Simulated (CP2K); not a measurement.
# CdH2O2 (SMILES [OH][Cd][OH]) at PM3

Aim: the energy change on altering one bond length of CdH2O2 at PM3, from 2 runs. 

Program for the calculation: CP2K 2026.2.

5 further runs of the same task are left out: 1 that didn't finish, 4 set aside as unsound or not needed.

**1. The structure to begin with**

The species is CdH2O2 (5 atoms), meant as a singlet with charge 0. SMILES: `[OH][Cd][OH]`. The shape comes from GFN2-xTB, which is rough for such elements, and wasn't checked as a minimum.

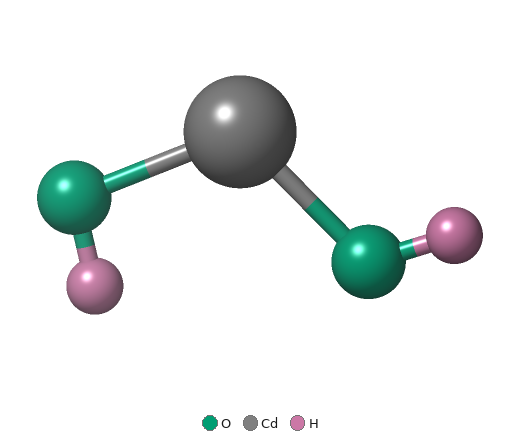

The structure, seen from a chosen angle (oxygen teal, cadmium grey, hydrogen pink).

**2. A single-point energy at PM3**

qs.inp reads:

```
&FORCE_EVAL
    METHOD QS
    &DFT
        CHARGE 0
        MULTIPLICITY 1
        &QS
            METHOD PM3
            EPS_DEFAULT 1.0E-10
            &SE
                &COULOMB
                    CUTOFF [angstrom] 50
                    RC_RANGE [angstrom] 0
                &END COULOMB
                &EXCHANGE
                    CUTOFF [angstrom] 50
                    RC_RANGE [angstrom] 0
                &END EXCHANGE
            &END SE
        &END QS
        &POISSON
            PERIODIC NONE
            POISSON_SOLVER ANALYTIC
        &END POISSON
        &SCF
            SCF_GUESS ATOMIC
            EPS_SCF 1.0E-06
            MAX_SCF 150
            ADDED_MOS 8
            &DIAGONALIZATION
                ALGORITHM STANDARD
            &END DIAGONALIZATION
            &MIXING
                METHOD DIRECT_P_MIXING
                ALPHA 0.4
            &END MIXING
            &SMEAR ON
                METHOD FERMI_DIRAC
                ELECTRONIC_TEMPERATURE [K] 300
            &END SMEAR
        &END SCF
        &PRINT
            &MOMENTS
                PERIODIC F
                REFERENCE COM
                MAX_MOMENT 1
            &END MOMENTS
            &MO ON
                ENERGIES T
                OCCUPATION_NUMBERS T
                NDIGITS 6
                &EACH
                    QS_SCF 0
                &END EACH
                ADD_LAST NUMERIC
            &END MO
            &HIRSHFELD OFF
            &END HIRSHFELD
        &END PRINT
    &END DFT
    &SUBSYS
        &CELL
            ABC [angstrom] 19.9 17.7 16.9
            PERIODIC NONE
        &END CELL
        &COORD
            O      8.856840     9.347450     8.223295
            Cd    10.227240     8.006280     8.396175
            O     11.922250     8.759740     8.869605
            H      7.977750     9.039270     7.986825
            H     11.682270     9.693720     8.913175
        &END COORD
    &END SUBSYS
&END FORCE_EVAL

&GLOBAL
    PROJECT qs
    RUN_TYPE ENERGY
    PRINT_LEVEL MEDIUM
&END GLOBAL
```

Command:

```console
$ OMP_NUM_THREADS=1 cp2k.psmp -i qs.inp -o qs.out
```

Log:

```text
CP2K| version string:                                       CP2K version 2026.2
[...]
 GLOBAL| Method name                                                        CP2K
[...]
 GLOBAL| Run type                                                         ENERGY
[...]
 *** WARNING in qs_environment.F:2210 :: More added MOs requested than     ***
 *** available. The full set of unoccupied MOs will be used. Use           ***
 *** 'ADDED_MOS -1' to always use all available MOs and to get rid of this ***
[...]
                             - Atoms:                                          5
[...]
                             - Spherical basis functions:                     14
[...]
 Number of electrons:                                                         16
[...]
     1 P_Mix/Diag. 0.40E+00    0.0     0.79429916       -19.2552089908 -1.93E+01
[...]
    14 DIIS/Diag.  0.47E-06    0.0     0.00000072       -23.4491797845 -6.37E-07
  *** SCF run converged in    14 steps ***
  Core-core repulsion energy [eV]:                            530.18057221664606
  Core Hamiltonian energy [eV]:                             -1108.55052210647909
  Two-electron integral energy [eV]:                         -119.42936469402406
  Electronic energy [eV]:                                   -1168.26520445349138
  Electronic entropic energy:                                  -0.00000000000000
  Fermi energy:                                                -0.01916041223914
  Total energy [eV]:                                         -638.08463223684510
  Atomic reference energy [eV]:                               638.12410949314972
  Heat of formation [kcal/mol]:                                 0.91036722941174
[...]
 SE_DIPOLE| Moment [Debye]          2.46699208       6.62407843       1.28559751
 SE_DIPOLE| Derivative [a.u.]       0.00000000       0.00000000       0.00000000
 ENERGY| Total FORCE_EVAL ( QS ) energy [hartree]            -23.449179784478524
[...]
```

Run time: 1.2 s. Hardware: 1 thread of AMD EPYC 7R43 (Zen 3), shared host; peak memory 0.18 GiB.

**3. The distorted shape, same level**

molecule.inp reads:

```
&GLOBAL
   PROJECT molecule
   RUN_TYPE ENERGY
   PRINT_LEVEL MEDIUM
&END
&FORCE_EVAL
   METHOD QUICKSTEP
   &DFT
      &QS
         METHOD PM3
         EPS_DEFAULT 1.0E-10
         &SE
            &COULOMB
               CUTOFF [angstrom] 50
               RC_RANGE [angstrom] 0
            &END
            &EXCHANGE
               CUTOFF [angstrom] 50
               RC_RANGE [angstrom] 0
            &END
         &END
      &END
      &POISSON
         PERIODIC NONE
         POISSON_SOLVER ANALYTIC
      &END
      &SCF
         SCF_GUESS ATOMIC
         EPS_SCF 1.0E-06
         MAX_SCF 150
         ADDED_MOS 8
         &DIAGONALIZATION
            ALGORITHM STANDARD
         &END
         &MIXING
            METHOD DIRECT_P_MIXING
            ALPHA 0.4
         &END
         &SMEAR ON
            METHOD FERMI_DIRAC
            ELECTRONIC_TEMPERATURE [K] 300
         &END
      &END
      &PRINT
         &MOMENTS
            PERIODIC F
            REFERENCE COM
            MAX_MOMENT 1
         &END
         &MO ON
            ENERGIES T
            OCCUPATION_NUMBERS T
            NDIGITS 6
            &EACH
               QS_SCF 0
            &END
            ADD_LAST NUMERIC
         &END
         &HIRSHFELD OFF
         &END
      &END
   &END
   &SUBSYS
      &CELL
         ABC 20.5 18 17.1
         PERIODIC NONE
      &END
      &COORD
         O      8.860226     9.365600     8.240449
         Cd    10.230626     8.024430     8.413328
         O     12.518864     9.041590     9.052452
         H      7.981136     9.057420     8.003979
         H     12.278884     9.975570     9.096022
      &END
   &END
&END
```

Command:

```console
$ OMP_NUM_THREADS=1 cp2k.psmp -i molecule.inp -o molecule.out
```

Log:

```text
CP2K| version string:                                       CP2K version 2026.2
[...]
 GLOBAL| Method name                                                        CP2K
[...]
 GLOBAL| Run type                                                         ENERGY
[...]
 *** WARNING in qs_environment.F:2210 :: More added MOs requested than     ***
 *** available. The full set of unoccupied MOs will be used. Use           ***
 *** 'ADDED_MOS -1' to always use all available MOs and to get rid of this ***
[...]
                             - Atoms:                                          5
[...]
                             - Spherical basis functions:                     14
[...]
 Number of electrons:                                                         16
[...]
     1 P_Mix/Diag. 0.40E+00    0.0     0.80059471       -19.3713074149 -1.94E+01
[...]
    19 DIIS/Diag.  0.16E-06    0.0     0.00000044       -23.4196741540 -1.61E-11
  *** SCF run converged in    19 steps ***
  Core-core repulsion energy [eV]:                            479.29545686106167
  Core Hamiltonian energy [eV]:                             -1100.14528383527295
  Two-electron integral energy [eV]:                          -32.86383245067233
  Electronic energy [eV]:                                   -1116.57720006060913
  Electronic entropic energy:                                  -0.00000000000000
  Fermi energy:                                                -0.06327028995805
  Total energy [eV]:                                         -637.28174319954746
  Atomic reference energy [eV]:                               638.12410949314972
  Heat of formation [kcal/mol]:                                19.42542974466777
[...]
 SE_DIPOLE| Moment [Debye]          3.70710250       6.90489440       1.60272478
 SE_DIPOLE| Derivative [a.u.]       0.00000000       0.00000000       0.00000000
 ENERGY| Total FORCE_EVAL ( QS ) energy [hartree]            -23.419674153984680
[...]
```

It took 1.2 s on 1 thread of AMD EPYC 7R43 (Zen 3), shared host; peak memory 0.18 GiB.

**4. Summary of results**

At PM3:

| quantity | value |
| --- | --- |
| first shape: total energy | -23.44918 Eh |
| first shape: dipole moment | 7.18 D |
| first shape: HOMO energy | -9.97 eV |
| first shape: LUMO energy | 0.37 eV |
| first shape: HOMO–LUMO gap | 10.35 eV |
| first shape: heat of formation | 0.9 kcal/mol |
| distorted shape: total energy | -23.41967 Eh |
| distorted shape: dipole moment | 8.00 D |
| distorted shape: HOMO energy | -8.89 eV |
| distorted shape: LUMO energy | -0.83 eV |
| distorted shape: HOMO–LUMO gap | 8.07 eV |
| distorted shape: heat of formation | 19.4 kcal/mol |
| energy change with the Cd2–O3 bond stretched from 1.914 to 2.584 Å | 0.803 eV |

In words: With the Cd2–O3 bond stretched from 1.914 to 2.584 Å the energy rises by 0.80 eV (18.5 kcal/mol). The first shape isn't relaxed at this level, so the change isn't measured from a minimum.
